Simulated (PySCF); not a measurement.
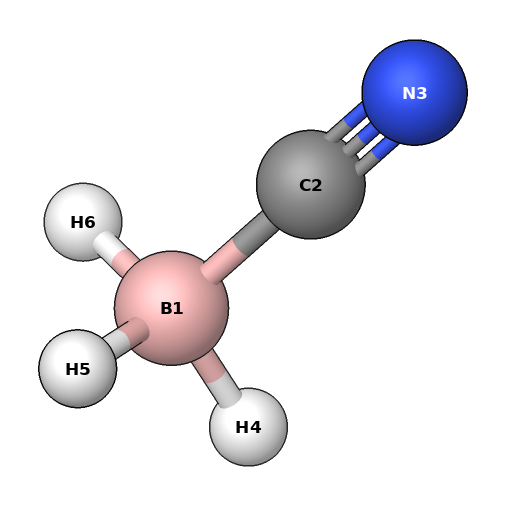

The species has charge −1 and is a spin singlet. Computed geometry: GFN2-xTB optimisation. No frequency run is at hand to confirm it as a minimum. Method: delta-SCF UKS SCAN, pcX-2 on the ionised atom, pcseg-1 elsewhere, spin-free X2C (PySCF 2.14.0).

Give the core-electron binding energies (to vacuum) of B1 1s, C2 1s, N3 1s.

| atom | level | binding energy (eV) |
| --- | --- | --- |
| B1 | 1s | 188.6 |
| C2 | 1s | 285.8 |
| N3 | 1s | 398.7 |

The geometry is semi-empirical. Around B such bond lengths and angles can be off by a tenth of an ångström or more and by several degrees, and values that hang on the shape move with them.

Time and hardware: the PySCF run behind this (6 atoms in its input) took 5.9 s on one thread (processor not recorded).
